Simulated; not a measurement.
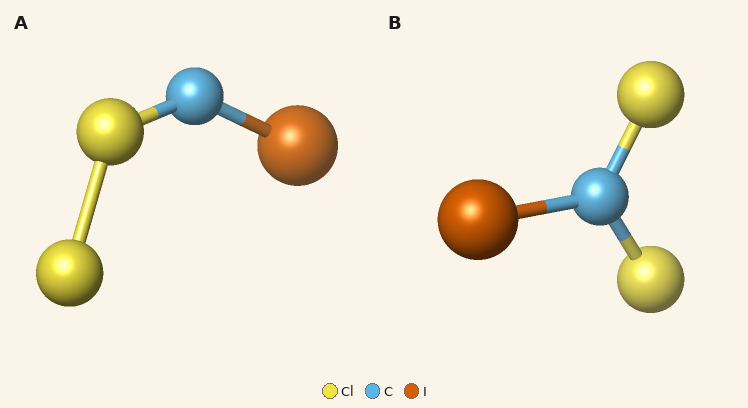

2 stationary structures of one formula. The species has charge +1 and is a spin singlet. Geometries: PBE0-D4/def2-TZVP. Electronic energies: RHF-CCSD(T) (frozen core)/def2-TZVPP, without zero-point energy. No frequency run is at hand to confirm each as a minimum.

Which is lowest in energy, and by how much?

Answer. B is lowest (C2v); A lies 80.6 kcal/mol above it (Cs).

Time and hardware: of two timed runs behind this (CCSD(T)/def2-TZVPP), the shorter took 23 s of wall time and the longer 78 s, on 2 threads of AMD EPYC 7R13. Shared hosts; development build.
